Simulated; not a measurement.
**Geometry relaxation, with input and output: AsH**

- system: AsH
- method: RKS PBE-D4/def2-SVP

The geometry comes from this level: GFN2-xTB.

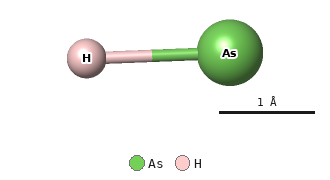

*The starting structure (ball-and-stick view, seen at a tilt).*

### Summary

| quantity | value |
| --- | --- |
| outcome | converged |
| total energy | −60837.8009 eV |
| mean-field energy | −60837.7925 eV |
| SCF solution under orbital rotations | stable |
| largest force (length of the vector) at the end | 0.002 eV/Å |
| hardware | 1 thread of Arm Neoverse V1, 112 GiB of memory available, shared host |
| wall time | 2.1 s |
| peak memory | 0.083 GiB |

### The input
```yaml
crystal:
  periodic: [false, false, false]
  atoms:
    - { symbol: As, position_ang: [0.0, 0.0, 0.0] }
    - { symbol: H, position_ang: [0.0, 0.0, 1.5152] }
basis:
  gaussian: { orbitals: def2-SVP }
hamiltonian:
  xc: pbe
  dispersion: d4
relax:
  f_tol: 0.03
  max_steps: 200
```

Run as:
```bash
dft run input.yaml --threads 1 --pin off --max-ram 2560MiB --backend cpu --events-out ev --progress --plain --runs-dir out
```

### Output
```
The last accepted step is kept in [file] (removed where the run ends without a failure and the disk answers)
Engine: dft, aarch64-unknown-linux-gnu
Functional definition: PBE
  parameter kappa = 0.804
  parameter beta = 0.06672455060314922
  exchange = pbe_x(kappa = kappa, mu = beta*pi^2/3)
  correlation = pbe_c(beta = beta)
421 factors; their error is unknown
mean field evaluation 1: about -60837.5115 eV, gradient 1.3e1 eV
mean field evaluation 2: about -60837.4331 eV, gradient 1.3e1 eV
mean field evaluation 4: about -60837.7213 eV, gradient 5.4e0 eV
mean field evaluation 8: about -60837.7621 eV, gradient 4.1e0 eV
mean field evaluation 16: about -60837.5115 eV, gradient 1.3e1 eV
mean field evaluation 32: about -60837.7822 eV, gradient 4.1e-5 eV
mean field -60837.78224405 eV, -2235.7472601390 hartree, gradient 4.1e-5 eV, S^2 0.000000; 2 other end points of the search recorded, 0 dependent functions left out
the calculation of the forces begins
reference -60837.78226323 eV, -2235.7472608437 hartree; 17, 17 occupied and 20, 20 virtual orbitals, 421 factors
relax step   1: F+E_penalty+E_count = -60837.79069264 eV  Δ(F+E_penalty+E_count) = +0.000e0 eV  max|allowed force component| = 6.092e-1 eV/Å  Δτ_max = 0.0000 Å  (69 SCF iters, accepted)
these checks for a lower state are left out or cut short: starts, cluster_reference, orbital_swaps, neighbouring_geometries, increment
421 factors; their error is unknown
mean field -60837.79214845 eV, -2235.7476241188 hartree, gradient 3.0e-5 eV, S^2 0.000000; 0 other end points of the search recorded, 0 dependent functions left out
the calculation of the forces begins
reference -60837.79216773 eV, -2235.7476248273 hartree; 17, 17 occupied and 20, 20 virtual orbitals, 421 factors
relax step   2: F+E_penalty+E_count = -60837.80060845 eV  Δ(F+E_penalty+E_count) = -9.916e-3 eV  max|allowed force component| = 1.027e-1 eV/Å  Δτ_max = 0.0141 Å  (24 SCF iters, accepted)
these checks for a lower state are left out or cut short: starts, cluster_reference, orbital_swaps, neighbouring_geometries, increment
421 factors; their error is unknown
mean field -60837.79246336 eV, -2235.7476356916 hartree, gradient 3.0e-5 eV, S^2 0.000000; 0 other end points of the search recorded, 0 dependent functions left out
the calculation of the forces begins
reference -60837.79248266 eV, -2235.7476364009 hartree; 17, 17 occupied and 20, 20 virtual orbitals, 421 factors
relax step   3: F+E_penalty+E_count = -60837.80092574 eV  Δ(F+E_penalty+E_count) = -3.173e-4 eV  max|allowed force component| = 1.566e-3 eV/Å  Δτ_max = 0.0031 Å  (24 SCF iters, accepted)
421 factors; their error is unknown
mean field evaluation 64: about -60837.6094 eV, gradient 7.4e0 eV
```

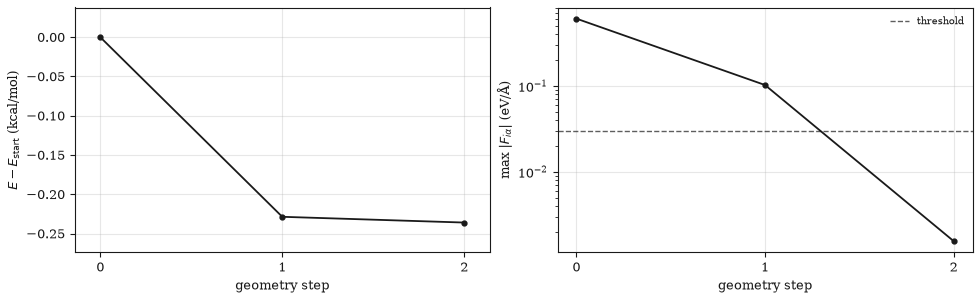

*Progress of the relaxation, step by step (the first geometry is step 0 here and step 1 in the log).*

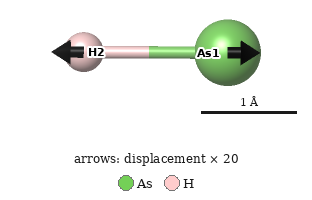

*The starting structure with the displacements as black arrows, magnified 20 times (ball-and-stick view, seen at a tilt). The two geometries are laid on each other by the best rigid fit.*

After 2 geometry steps the energy has fallen by 0.24 kcal/mol. The largest force component goes from 0.61 to 0.0016 eV/Å. The largest moves after the best rigid fit, 0.017 Å, are those of As1 and H2. By element the largest moves are As 0.017 Å, H 0.017 Å. Distances before and after: As1–H2 1.515 → 1.550 Å. (Atoms are counted from 1 in the order of the input.)

```
mean field -60837.79246336 eV, -2235.7476356916 hartree, gradient 3.0e-5 eV, S^2 0.000000; 3 other end points of the search recorded, 0 dependent functions left out
the calculation of the forces begins
reference -60837.79248266 eV, -2235.7476364009 hartree; 17, 17 occupied and 20, 20 virtual orbitals, 421 factors
Total energy: -60837.80094504 eV, -2235.7479473875 hartree
Atom 0 at     0.000000    -0.000000    -0.017196 Å, force    -0.000000    -0.000000    -0.001566 eV/Å
Atom 1 at    -0.000000     0.000000     1.532396 Å, force    -0.000000     0.000000     0.001566 eV/Å
Dipole moment:    -0.000000    -0.000000     0.056932 e Å
```

### Trajectory as extended XYZ (Å, eV, eV/Å), 3 frames, from step=1 to step=3
```
2
Properties=species:S:1:pos:R:3:forces:R:3 step=1 energy=-60837.79069
As    0.0000    0.0000    0.0000    0.0000   0.0000  -0.6092
H     0.0000    0.0000    1.5152    0.0000   0.0000   0.6092
2
Properties=species:S:1:pos:R:3:forces:R:3 step=2 energy=-60837.80061
As    0.0000    0.0000   -0.0141    0.0000   0.0000  -0.1027
H     0.0000    0.0000    1.5293    0.0000   0.0000   0.1027
2
Properties=species:S:1:pos:R:3:forces:R:3 step=3 energy=-60837.80093
As    0.0000    0.0000   -0.0172    0.0000   0.0000  -0.0016
H     0.0000    0.0000    1.5324    0.0000   0.0000   0.0016
```
